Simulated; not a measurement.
# Layer-resolved density of states of Li/Mo(100)

The density of states of Li/Mo(100), projected onto the atoms of each layer (PBE, 6 × 6 k-points in the plane). Symbols along the top name the layers, the dashed line is the Fermi level. The brightest or darkest 1 % of values share one colour.

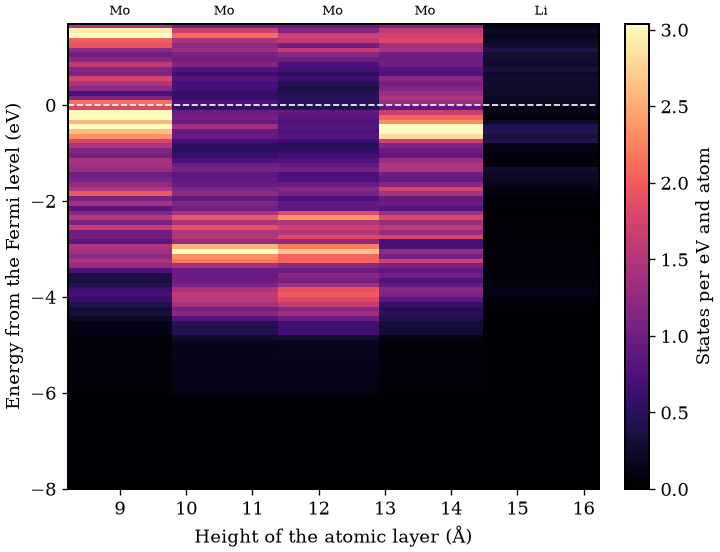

Within 1 eV of the Fermi level the Mo layer at 9.0 Å has the most states, 1.88 per eV and atom, and the Li layer at 15.4 Å (one atom a cell, where full layers have four) the fewest, 0.25. There is one Li atom to 39.7 Å² of surface. Li sits on the upper face alone, in hollows; whether it would rather sit elsewhere isn't told here. The lower face is bare. Only some of the empty bands were computed, so the map stops below the last of them and may lack states near its top.

Run time: 3.9 min on 4 threads of Arm Neoverse V1, shared host (relaxation of atoms and DOS, PBE, LiMo16, 17 atoms, k-mesh 6×6×1, cutoff 420 eV).
